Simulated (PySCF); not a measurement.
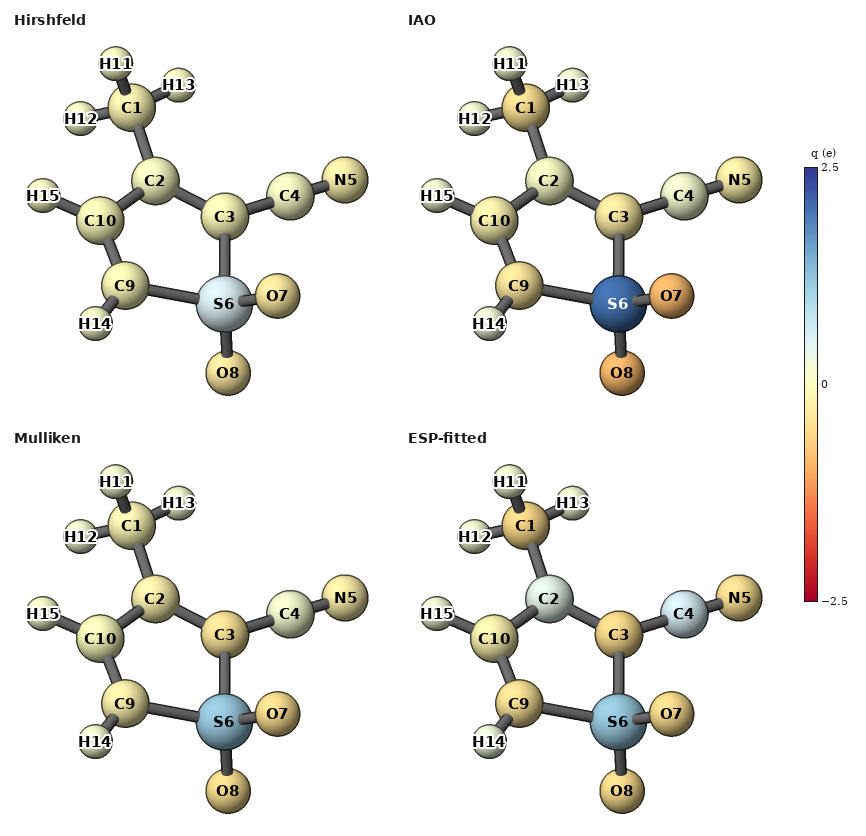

Atomic charges of one calculation by 4 schemes, on one colour scale. Computed geometry: GFN2-xTB optimisation. No frequency run is at hand to confirm it as a minimum. Method: PBE0/pcSseg-1 (PySCF 2.14.0).

On which atom do the schemes disagree most?

On S6 (from 0.52 to 2.01 e).

List the charges (e), one line for each set of equivalent atoms.

| atom | Hirshfeld | IAO | Mulliken | ESP-fitted |
| --- | --- | --- | --- | --- |
| C1 | −0.10 | −0.43 | −0.09 | −0.54 |
| C2 | 0.04 | 0.08 | −0.16 | 0.38 |
| C3 | −0.03 | −0.29 | −0.38 | −0.53 |
| C4 | 0.07 | 0.14 | 0.14 | 0.56 |
| N5 | −0.19 | −0.21 | −0.22 | −0.46 |
| S6 | 0.52 | 2.01 | 1.14 | 1.15 |
| O7, O8 | −0.30 | −0.84 | −0.48 | −0.49 |
| C9 | −0.04 | −0.36 | −0.19 | −0.40 |
| C10 | −0.03 | −0.14 | 0.00 | −0.15 |
| H11, H12 | 0.06 | 0.17 | 0.15 | 0.18 |
| H13 | 0.06 | 0.17 | 0.15 | 0.18 |
| H14 | 0.08 | 0.20 | 0.15 | 0.27 |
| H15 | 0.07 | 0.17 | 0.10 | 0.18 |

Cost: the PBE0/pcSseg-1 NMR shielding run behind this (15 atoms in its input) took 76 s (wall time) on one thread of Arm Neoverse N1, with a peak memory of 0.93 GiB. The host was shared, so the time is rough.
